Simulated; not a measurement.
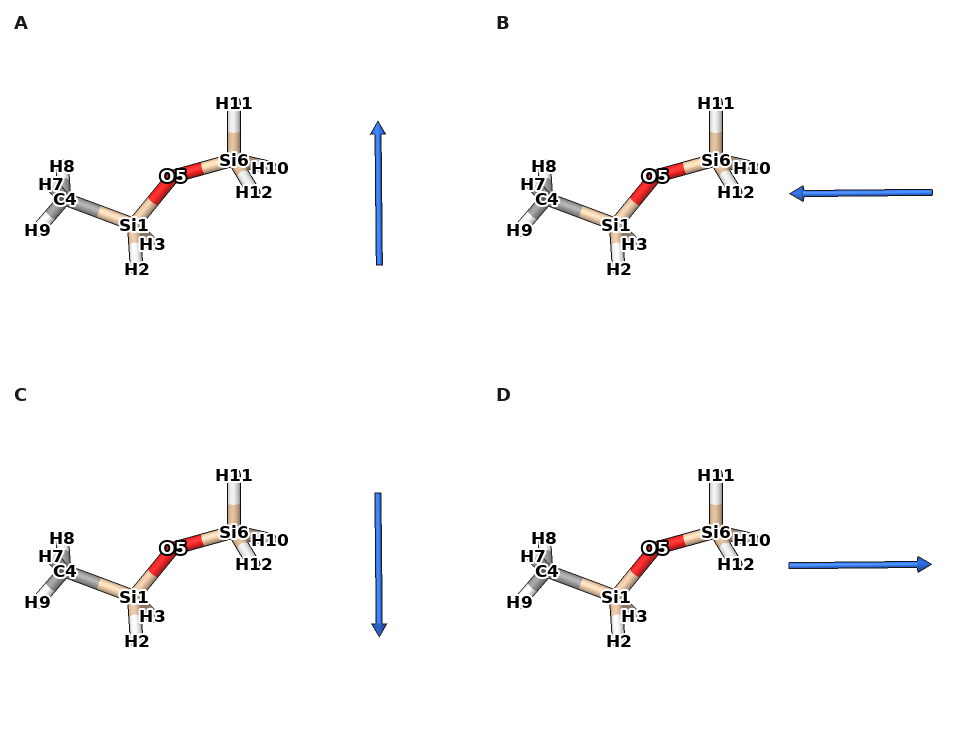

The same molecule four times, each with an arrow. The computed structure is the end point of a PBE0-D4/def2-TZVP optimisation. Method: RKS PBE0-D4/def2-TZVP.

### Which arrow points along the dipole moment, from the negative to the positive end?

B. The dipole moment is 0.69 D; it points from the side of H10, H12 to the side of H9 (the outermost atoms at the two ends).

Cost: the PBE0-D4/def2-TZVP vibrational analysis behind this (12 atoms in its input) took 85 s (wall time) on 8 threads of Arm Neoverse V1. The host was shared, so the time is rough. The program was a development build.
